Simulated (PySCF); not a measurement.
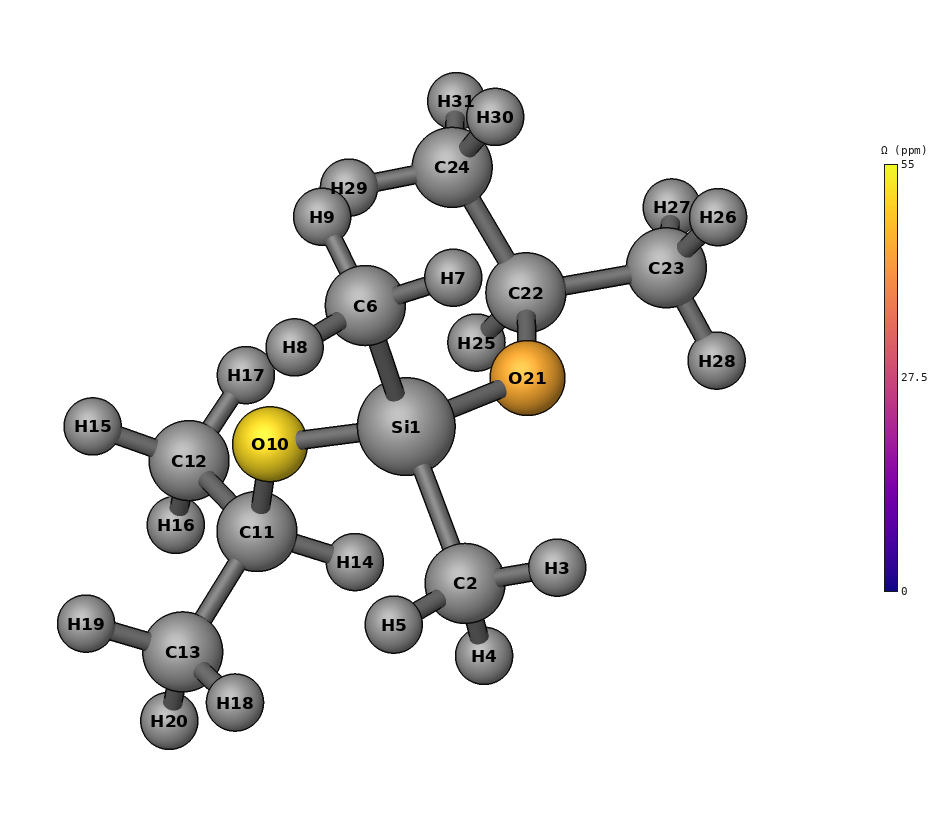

The O atoms are coloured by the span of their shielding tensor. Computed geometry: PBE0-D3(BJ)/def2-SVP optimisation. No frequency run is at hand to confirm it as a minimum. Properties computed with GIAO PBE0/pcSseg-1 NMR shielding, non-relativistic, gas phase (PySCF 2.14.0). Principal shieldings σ11 ≤ σ22 ≤ σ33, span Ω = σ33 − σ11, skew κ = 3(σiso − σ22)/Ω.

Question. Which O atom has the most anisotropic shielding?

Answer. O10, with a span of 51 ppm.

Give the shielding tensors of the O atoms.

```tsv
atom	σ11	σ22	σ33	σiso	Ω	κ
O10	204.7	249.4	255.7	236.6	51.0	−0.75
O21	216.8	246.4	261.6	241.6	44.9	−0.32
```

Shieldings and span in ppm.

The PBE0/pcSseg-1 NMR shielding run behind this (31 atoms in its input) needed 62 s of wall time on 2 threads of AMD EPYC 7R43, with a peak memory of 2.2 GiB. The host was shared with other jobs, which can slow a run.
